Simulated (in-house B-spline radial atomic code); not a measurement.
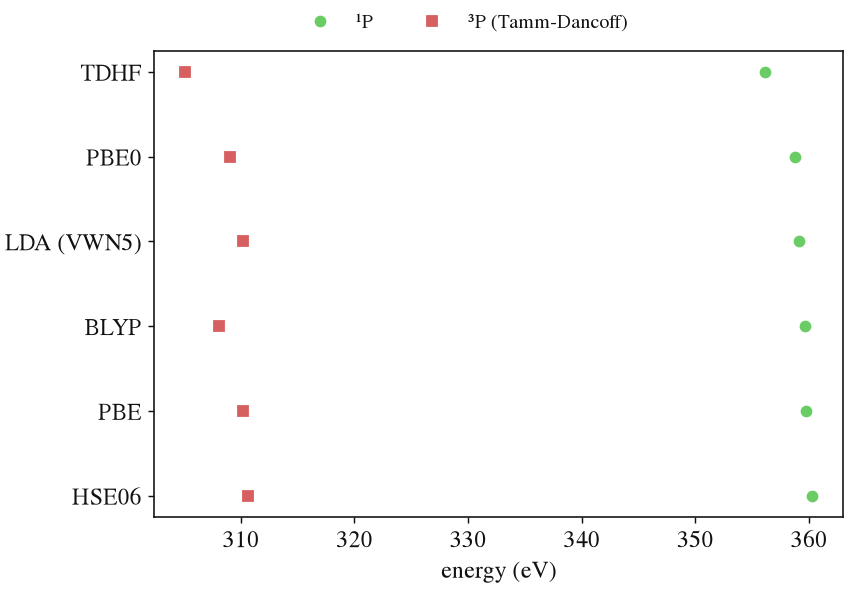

The closed-shell system Tm⁵⁷⁺, [Ne] 3s2. All runs are linear response, scalar-relativistic (spin-free X2C), without spin-orbit coupling, computed with an in-house B-spline radial code. The plot shows the lowest ¹P (full response) and ³P (Tamm-Dancoff) excitations, 3s→3p, by BLYP, HSE06, LDA (VWN5), PBE, PBE0 and TDHF.

> How far do the methods spread?

The ¹P energy runs from 356.1 eV (TDHF) to 360.3 eV (HSE06), the ³P energy from 305.1 eV (TDHF) to 310.7 eV (HSE06). The gap between the two (full singlet less Tamm-Dancoff triplet) is smallest for LDA (VWN5) (48.9 eV) and largest for BLYP (51.6 eV).

Cost: 6 timed runs behind this took 0.3 to 0.7 s of wall time each (median 0.45 s), on one thread of Arm Neoverse N1. The hosts were shared, so the times are rough.
